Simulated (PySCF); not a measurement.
# Geometry relaxation of GeSi3H10O

GeSi3H10O, SMILES [OH][Ge]([SiH3])([SiH3])[SiH3], computed with PBE0-D3(BJ)/def2-SVP geometry optimisation, gas phase (PySCF 2.14.0).

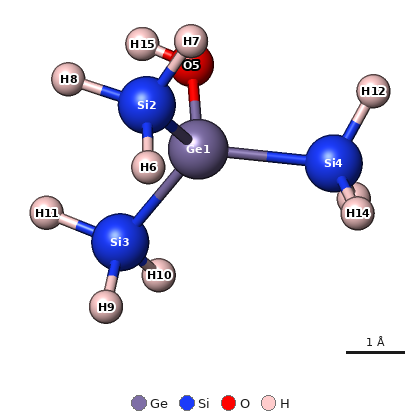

**Figure 1.** The input geometry (ball-and-stick view, seen at a tilt; atoms are numbered from 1 in the order of the input). Sticks mark near contacts. Bond lengths as drawn: Ge–O 1.83 Å, Ge–Si 2.38 to 2.41 Å, H–O 0.95 Å and H–Si 1.44 to 1.49 Å.

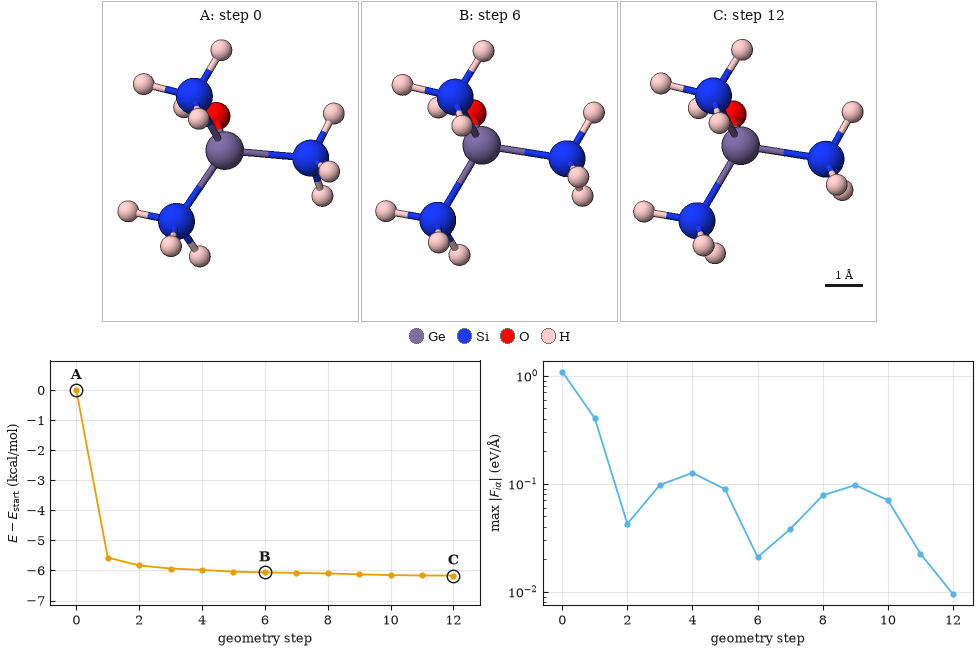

**Figure 2.** Frames of the relaxation (ball-and-stick view, seen at a tilt) above the curves, on which the letters mark them (steps are counted from 0).

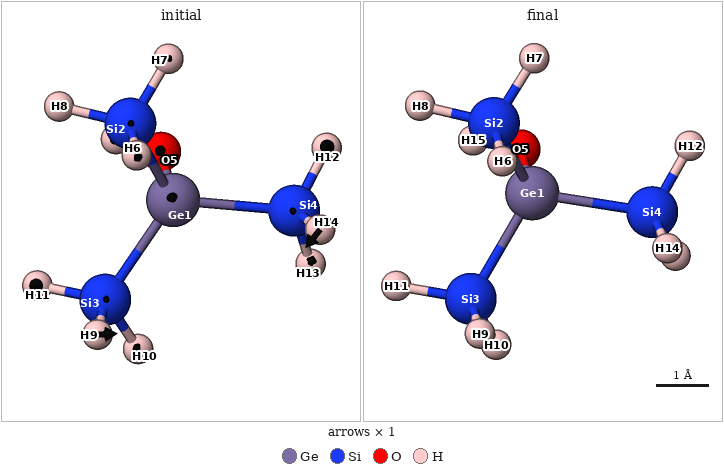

**Figure 3.** Before (left) and after (right) the relaxation, at one scale (ball-and-stick view, seen at a tilt). The black arrows give the displacements, at true length. The atom that moves furthest after the best rigid fit is H12 (0.47 Å). By element the largest moves are H 0.47 Å, Ge 0.24 Å, O 0.23 Å, Si 0.12 Å. Distances before and after: Si4–H13 1.435 → 1.494 Å, Si4–H12 1.445 → 1.494 Å, Si2–H8 1.450 → 1.497 Å, Si2–H6 1.464 → 1.496 Å. Among the angles that change: Si4–Ge1–O5 96.7° → 104.1°, Si3–Ge1–Si4 118.4° → 111.2°, Si2–Ge1–O5 103.3° → 110.1°. After 12 geometry steps the energy has fallen by 6.17 kcal/mol. Largest force component: 1.1 eV/Å at the start, 0.0095 eV/Å at the end. (Atoms are counted from 1 in the order of the input.)

The input and output of the run follow.

## Input
```
{"job": {"xc": "PBE0", "basis": "def2-SVP", "d3": "d3bj", "grid": 2, "kind": "geom", "shake": 0.01}, "charge": 0, "multiplicity": 1}
Ge     0.045879    -0.019973    -0.190264
Si    -1.206798     1.928234     0.493208
Si    -0.976261    -2.076804     0.436370
Si     2.420725     0.148907    -0.073455
O     -0.082655     0.016187    -2.014147
H     -1.196612     2.042528     1.952999
H     -0.641899     3.176883    -0.044956
H     -2.591599     1.871692     0.067955
H     -1.226299    -2.069033     1.903457
H     -0.093415    -3.224327     0.168592
H     -2.242734    -2.320528    -0.229250
H      2.950789     1.127563    -0.995466
H      3.001259    -1.134188    -0.349138
H      2.777602     0.550710     1.290671
H     -0.948907    -0.043221    -2.401906
```

The first line tells a small driver script what to run in PySCF; the rest is the geometry in Å.

Command:
```bash
OMP_NUM_THREADS=1 python <driver script> task.json out
```

## Output
```
step   0  E = -3025.42634824  max force = 0.021239
step   1  E = -3025.43522393  max force = 0.007846
step   2  E = -3025.43564517  max force = 0.000826
step   3  E = -3025.43580554  max force = 0.001894
step   4  E = -3025.43588106  max force = 0.002451
step   5  E = -3025.43597225  max force = 0.001729
step   6  E = -3025.43601347  max force = 0.000407
step   7  E = -3025.43603964  max force = 0.000737
step   8  E = -3025.43606966  max force = 0.001516
step   9  E = -3025.43611463  max force = 0.001890
step  10  E = -3025.43615570  max force = 0.001370
step  11  E = -3025.43617487  max force = 0.000438
step  12  E = -3025.43617945  max force = 0.000185
optimisation converged
```

## Trajectory as extended XYZ (Å, eV, eV/Å), 13 frames, from step=0 to step=12
```
15
Properties=species:S:1:pos:R:3:forces:R:3 step=0 energy=-82326.04424
Ge    0.0459   -0.0200   -0.1903   -0.4289   0.4072  -1.0814
Si   -1.2068    1.9282    0.4932    0.7753  -0.3294   0.1344
Si   -0.9763   -2.0768    0.4364    0.5836   0.1706   0.7993
Si    2.4207    0.1489   -0.0735   -0.8644   0.2057   0.6586
O    -0.0827    0.0162   -2.0141    0.8351   0.0249   0.2738
H    -1.1966    2.0425    1.9530   -0.0082   0.0305   0.6547
H    -0.6419    3.1769   -0.0450    0.2872   0.2790  -0.2486
H    -2.5916    1.8717    0.0680   -0.8549  -0.2060  -0.3470
H    -1.2263   -2.0690    1.9035   -0.0700   0.0121   0.1878
H    -0.0934   -3.2243    0.1686    0.3156  -0.2855  -0.1785
H    -2.2427   -2.3205   -0.2293   -0.7347   0.0441  -0.4953
H     2.9508    1.1276   -0.9955    0.1647   0.6701  -0.6523
H     3.0013   -1.1342   -0.3491    0.4647  -1.0922  -0.2444
H     2.7776    0.5507    1.2907    0.1988   0.1320   0.5488
H    -0.9489   -0.0432   -2.4019   -0.6639  -0.0631  -0.0099
15
Properties=species:S:1:pos:R:3:forces:R:3 step=1 energy=-82326.28576
Ge    0.0087    0.0055   -0.3459    0.1160  -0.0521   0.4035
Si   -1.1725    1.9207    0.4543    0.0130   0.0503  -0.0303
Si   -0.9290   -2.0315    0.4952    0.0012   0.0185  -0.0785
Si    2.3605    0.1300    0.0074   -0.0682   0.0901   0.0184
O    -0.0935   -0.0210   -2.1381   -0.1388  -0.0283  -0.2795
H    -1.1559    2.0088    1.9472    0.0247  -0.0404  -0.0046
H    -0.5596    3.1601   -0.1169   -0.0392   0.0024   0.0139
H    -2.5924    1.8184   -0.0022   -0.0457   0.0459  -0.0055
H    -1.1725   -1.9892    1.9696    0.0136   0.0439   0.0054
H    -0.0237   -3.1809    0.1851   -0.0330  -0.0058  -0.0060
H    -2.2354   -2.2276   -0.2067   -0.0391  -0.0733   0.0255
H     2.8862    1.1597   -0.9325    0.0974   0.0388  -0.0174
H     2.9806   -1.1915   -0.2755    0.0764  -0.1072  -0.0557
H     2.6944    0.5167    1.4123   -0.0574   0.0167   0.0143
H    -1.0067   -0.1039   -2.4399    0.0790   0.0004  -0.0035
15
Properties=species:S:1:pos:R:3:forces:R:3 step=2 energy=-82326.29722
Ge    0.0103    0.0028   -0.3519    0.0384  -0.0237   0.0334
Si   -1.1728    1.9223    0.4519   -0.0099   0.0054  -0.0326
Si   -0.9330   -2.0327    0.4909   -0.0241   0.0152  -0.0425
Si    2.3651    0.1345    0.0044   -0.0139   0.0224  -0.0270
O    -0.0996   -0.0281   -2.1560   -0.0115  -0.0102   0.0014
H    -1.1409    1.9897    1.9452    0.0164  -0.0253   0.0064
H    -0.5669    3.1689   -0.1081   -0.0117   0.0055   0.0048
H    -2.6000    1.8357    0.0077    0.0003   0.0191   0.0041
H    -1.1592   -1.9675    1.9675    0.0147   0.0261   0.0089
H    -0.0361   -3.1891    0.1865   -0.0095  -0.0051  -0.0065
H    -2.2511   -2.2490   -0.1866   -0.0002  -0.0241   0.0219
H     2.9177    1.1714   -0.9180    0.0305  -0.0039   0.0183
H     2.9996   -1.1881   -0.2785    0.0104   0.0019  -0.0165
H     2.6669    0.5178    1.4178   -0.0365   0.0015   0.0112
H    -1.0105   -0.1143   -2.4593    0.0067  -0.0048   0.0146
15
Properties=species:S:1:pos:R:3:forces:R:3 step=3 energy=-82326.30158
Ge    0.0115   -0.0006   -0.3664   -0.0027  -0.0025  -0.0974
Si   -1.1692    1.9189    0.4451   -0.0089  -0.0072  -0.0041
Si   -0.9353   -2.0297    0.4855   -0.0153   0.0047   0.0174
Si    2.3636    0.1402    0.0008    0.0113  -0.0080  -0.0050
O    -0.1049   -0.0371   -2.1717    0.0259  -0.0032   0.0418
H    -1.1185    1.9597    1.9393    0.0041  -0.0055   0.0043
H    -0.5683    3.1732   -0.1015    0.0045   0.0038   0.0017
H    -2.6020    1.8479    0.0157    0.0103  -0.0005   0.0047
H    -1.1363   -1.9367    1.9650    0.0119   0.0025   0.0029
H    -0.0474   -3.1938    0.1850    0.0016  -0.0022  -0.0040
H    -2.2655   -2.2619   -0.1620    0.0067   0.0093   0.0074
H     2.9422    1.1868   -0.8953   -0.0088  -0.0060   0.0181
H     3.0125   -1.1776   -0.2826   -0.0126   0.0308   0.0031
H     2.6238    0.5137    1.4254   -0.0078  -0.0099   0.0067
H    -1.0167   -0.1285   -2.4690   -0.0202  -0.0060   0.0026
15
Properties=species:S:1:pos:R:3:forces:R:3 step=4 energy=-82326.30364
Ge    0.0112   -0.0037   -0.3852   -0.0210   0.0055  -0.1261
Si   -1.1645    1.9135    0.4388   -0.0015  -0.0048   0.0088
Si   -0.9346   -2.0248    0.4845    0.0002  -0.0009   0.0389
Si    2.3587    0.1445    0.0003    0.0103  -0.0110   0.0162
O    -0.1097   -0.0453   -2.1899    0.0237  -0.0024   0.0451
H    -1.0992    1.9339    1.9333   -0.0019   0.0036   0.0004
H    -0.5652    3.1735   -0.0968    0.0076   0.0011   0.0016
H    -2.6009    1.8528    0.0216    0.0053  -0.0066   0.0027
H    -1.1112   -1.9116    1.9661    0.0083  -0.0080  -0.0006
H    -0.0551   -3.1953    0.1840    0.0022  -0.0003  -0.0024
H    -2.2751   -2.2622   -0.1383    0.0014   0.0176   0.0000
H     2.9517    1.2029   -0.8712   -0.0165   0.0038   0.0089
H     3.0194   -1.1660   -0.2858   -0.0093   0.0195   0.0047
H     2.5867    0.5039    1.4344    0.0053  -0.0129   0.0020
H    -1.0227   -0.1418   -2.4824   -0.0138  -0.0041  -0.0003
15
Properties=species:S:1:pos:R:3:forces:R:3 step=5 energy=-82326.30612
Ge    0.0092   -0.0089   -0.4219   -0.0305   0.0122  -0.0889
Si   -1.1562    1.9035    0.4279    0.0059   0.0009   0.0113
Si   -0.9311   -2.0150    0.4867    0.0176  -0.0043   0.0399
Si    2.3480    0.1510    0.0020    0.0015  -0.0092   0.0286
O    -0.1170   -0.0596   -2.2240    0.0114  -0.0038   0.0284
H    -1.0692    1.8933    1.9218   -0.0065   0.0097  -0.0028
H    -0.5580    3.1716   -0.0901    0.0062  -0.0016   0.0007
H    -2.5980    1.8573    0.0300   -0.0025  -0.0082  -0.0002
H    -1.0632   -1.8733    1.9706    0.0027  -0.0138  -0.0024
H    -0.0679   -3.1968    0.1824   -0.0005   0.0003  -0.0022
H    -2.2897   -2.2526   -0.0940   -0.0063   0.0167  -0.0036
H     2.9564    1.2347   -0.8254   -0.0150   0.0139  -0.0012
H     3.0298   -1.1450   -0.2933    0.0007  -0.0006  -0.0003
H     2.5274    0.4790    1.4508    0.0152  -0.0115  -0.0022
H    -1.0312   -0.1649   -2.5100    0.0001  -0.0006  -0.0049
15
Properties=species:S:1:pos:R:3:forces:R:3 step=6 energy=-82326.30724
Ge    0.0072   -0.0117   -0.4431   -0.0209   0.0100  -0.0187
Si   -1.1525    1.8982    0.4210    0.0046   0.0035   0.0010
Si   -0.9276   -2.0092    0.4912    0.0156  -0.0023   0.0181
Si    2.3412    0.1536    0.0045   -0.0034  -0.0048   0.0171
O    -0.1192   -0.0677   -2.2430    0.0040  -0.0059   0.0069
H    -1.0571    1.8760    1.9143   -0.0049   0.0068  -0.0024
H    -0.5539    3.1695   -0.0888    0.0021  -0.0020  -0.0006
H    -2.5968    1.8574    0.0317   -0.0036  -0.0044  -0.0014
H    -1.0320   -1.8572    1.9762    0.0015  -0.0088  -0.0011
H    -0.0766   -3.1981    0.1801   -0.0031  -0.0003  -0.0036
H    -2.2976   -2.2402   -0.0647   -0.0069   0.0078   0.0001
H     2.9508    1.2567   -0.7959   -0.0069   0.0123  -0.0015
H     3.0361   -1.1321   -0.3030    0.0045  -0.0057  -0.0064
H     2.5006    0.4569    1.4610    0.0114  -0.0074  -0.0021
H    -1.0333   -0.1779   -2.5282    0.0059   0.0012  -0.0054
15
Properties=species:S:1:pos:R:3:forces:R:3 step=7 energy=-82326.30795
Ge    0.0057   -0.0129   -0.4513   -0.0065   0.0035   0.0379
Si   -1.1526    1.8968    0.4160    0.0001   0.0038  -0.0092
Si   -0.9250   -2.0068    0.4967    0.0050   0.0014  -0.0040
Si    2.3380    0.1541    0.0068   -0.0041   0.0004   0.0009
O    -0.1177   -0.0721   -2.2499    0.0021  -0.0075  -0.0100
H    -1.0572    1.8743    1.9091   -0.0017   0.0019  -0.0007
H    -0.5529    3.1681   -0.0926   -0.0012  -0.0015  -0.0017
H    -2.5973    1.8559    0.0277   -0.0016  -0.0002  -0.0017
H    -1.0109   -1.8555    1.9826    0.0026  -0.0017   0.0007
H    -0.0841   -3.2001    0.1753   -0.0040  -0.0004  -0.0052
H    -2.3032   -2.2285   -0.0434   -0.0039  -0.0007   0.0049
H     2.9417    1.2732   -0.7760    0.0008   0.0060   0.0018
H     3.0405   -1.1236   -0.3174    0.0033  -0.0029  -0.0104
H     2.4948    0.4359    1.4678    0.0037  -0.0039  -0.0004
H    -1.0306   -0.1847   -2.5379    0.0056   0.0018  -0.0030
15
Properties=species:S:1:pos:R:3:forces:R:3 step=8 energy=-82326.30877
Ge    0.0043   -0.0139   -0.4533    0.0090  -0.0045   0.0779
Si   -1.1554    1.8975    0.4091   -0.0054   0.0029  -0.0174
Si   -0.9227   -2.0056    0.5043   -0.0092   0.0048  -0.0222
Si    2.3363    0.1540    0.0094   -0.0023   0.0063  -0.0144
O    -0.1130   -0.0771   -2.2513    0.0028  -0.0084  -0.0226
H    -1.0644    1.8810    1.9024    0.0016  -0.0027   0.0013
H    -0.5543    3.1671   -0.1022   -0.0035  -0.0005  -0.0026
H    -2.5993    1.8540    0.0176    0.0013   0.0033  -0.0016
H    -0.9851   -1.8607    1.9919    0.0045   0.0048   0.0025
H    -0.0954   -3.2035    0.1653   -0.0034  -0.0002  -0.0061
H    -2.3110   -2.2143   -0.0155    0.0007  -0.0074   0.0086
H     2.9298    1.2943   -0.7513    0.0068  -0.0016   0.0057
H     3.0456   -1.1124   -0.3437   -0.0004   0.0022  -0.0120
H     2.4978    0.4053    1.4753   -0.0043  -0.0011   0.0019
H    -1.0239   -0.1913   -2.5447    0.0017   0.0022   0.0011
15
Properties=species:S:1:pos:R:3:forces:R:3 step=9 energy=-82326.30999
Ge    0.0028   -0.0155   -0.4502    0.0253  -0.0125   0.0972
Si   -1.1619    1.9002    0.3957   -0.0105   0.0008  -0.0219
Si   -0.9200   -2.0047    0.5174   -0.0245   0.0070  -0.0333
Si    2.3350    0.1544    0.0132    0.0017   0.0131  -0.0255
O    -0.1036   -0.0864   -2.2482    0.0038  -0.0084  -0.0307
H    -1.0803    1.8973    1.8895    0.0044  -0.0062   0.0029
H    -0.5587    3.1656   -0.1231   -0.0045   0.0004  -0.0030
H    -2.6036    1.8511   -0.0037    0.0043   0.0057  -0.0012
H    -0.9385   -1.8729    2.0072    0.0064   0.0096   0.0035
H    -0.1176   -3.2092    0.1440   -0.0010   0.0005  -0.0059
H    -2.3255   -2.1921    0.0363    0.0055  -0.0117   0.0097
H     2.9121    1.3306   -0.7052    0.0110  -0.0093   0.0084
H     3.0536   -1.0902   -0.3958   -0.0056   0.0074  -0.0104
H     2.5067    0.3485    1.4864   -0.0115   0.0010   0.0039
H    -1.0113   -0.2025   -2.5502   -0.0048   0.0028   0.0064
15
Properties=species:S:1:pos:R:3:forces:R:3 step=10 energy=-82326.31111
Ge    0.0023   -0.0174   -0.4421    0.0298  -0.0132   0.0704
Si   -1.1698    1.9040    0.3796   -0.0105  -0.0016  -0.0173
Si   -0.9181   -2.0044    0.5307   -0.0267   0.0054  -0.0257
Si    2.3350    0.1557    0.0168    0.0046   0.0149  -0.0212
O    -0.0938   -0.0973   -2.2410    0.0020  -0.0073  -0.0253
H    -1.0989    1.9176    1.8739    0.0041  -0.0051   0.0028
H    -0.5648    3.1642   -0.1494   -0.0030   0.0010  -0.0023
H    -2.6086    1.8482   -0.0297    0.0043   0.0047  -0.0007
H    -0.8859   -1.8876    2.0217    0.0056   0.0079   0.0026
H    -0.1435   -3.2142    0.1180    0.0017   0.0012  -0.0035
H    -2.3410   -2.1712    0.0954    0.0068  -0.0092   0.0061
H     2.8976    1.3683   -0.6511    0.0092  -0.0107   0.0068
H     3.0605   -1.0622   -0.4560   -0.0078   0.0075  -0.0050
H     2.5174    0.2845    1.4959   -0.0115   0.0008   0.0035
H    -0.9991   -0.2140   -2.5495   -0.0085   0.0038   0.0086
15
Properties=species:S:1:pos:R:3:forces:R:3 step=11 energy=-82326.31163
Ge    0.0032   -0.0183   -0.4341    0.0202  -0.0053   0.0225
Si   -1.1744    1.9066    0.3700   -0.0055  -0.0022  -0.0070
Si   -0.9177   -2.0050    0.5369   -0.0132   0.0016  -0.0081
Si    2.3366    0.1570    0.0184    0.0033   0.0086  -0.0074
O    -0.0904   -0.1034   -2.2341   -0.0021  -0.0064  -0.0108
H    -1.1092    1.9306    1.8645    0.0013  -0.0010   0.0011
H    -0.5691    3.1635   -0.1664   -0.0009   0.0006  -0.0009
H    -2.6111    1.8467   -0.0453    0.0019   0.0015  -0.0004
H    -0.8584   -1.8967    2.0279    0.0023   0.0021   0.0010
H    -0.1560   -3.2154    0.1026    0.0024   0.0012  -0.0008
H    -2.3483   -2.1637    0.1258    0.0035  -0.0025   0.0011
H     2.8952    1.3858   -0.6221    0.0033  -0.0051   0.0030
H     3.0619   -1.0470   -0.4881   -0.0047   0.0028  -0.0005
H     2.5233    0.2513    1.4996   -0.0057  -0.0004   0.0014
H    -0.9961   -0.2179   -2.5424   -0.0062   0.0044   0.0058
15
Properties=species:S:1:pos:R:3:forces:R:3 step=12 energy=-82326.31176
Ge    0.0045   -0.0184   -0.4306    0.0095   0.0018  -0.0033
Si   -1.1753    1.9074    0.3675   -0.0013  -0.0016  -0.0003
Si   -0.9174   -2.0056    0.5374   -0.0012  -0.0004   0.0019
Si    2.3380    0.1575    0.0185    0.0009   0.0021   0.0007
O    -0.0922   -0.1048   -2.2310   -0.0045  -0.0062  -0.0012
H    -1.1112    1.9352    1.8621   -0.0007   0.0015  -0.0002
H    -0.5706    3.1634   -0.1719    0.0002   0.0001  -0.0003
H    -2.6114    1.8459   -0.0492    0.0001  -0.0006  -0.0005
H    -0.8549   -1.8992    2.0285   -0.0001  -0.0013   0.0000
H    -0.1555   -3.2146    0.0995    0.0014   0.0006   0.0004
H    -2.3484   -2.1650    0.1287    0.0006   0.0011  -0.0011
H     2.8988    1.3868   -0.6185   -0.0001  -0.0004   0.0006
H     3.0607   -1.0459   -0.4921   -0.0008  -0.0002   0.0010
H     2.5241    0.2474    1.5002   -0.0015  -0.0009   0.0000
H    -0.9997   -0.2158   -2.5356   -0.0024   0.0044   0.0021
```

## Summary

```json
{"quantity": "outcome", "value": "converged"}
{"quantity": "total energy", "value": "−3025.436179 hartree"}
{"quantity": "dipole moment", "value": "1.09 D"}
{"quantity": "point group", "value": "C1"}
{"quantity": "hardware", "value": "1 CPU thread, shared host"}
{"quantity": "wall time", "value": "3 min"}
{"quantity": "peak memory", "value": "0.78 GiB"}
```

Hardware used: one thread of Intel Xeon Platinum 8488C. The machine was shared with other jobs.
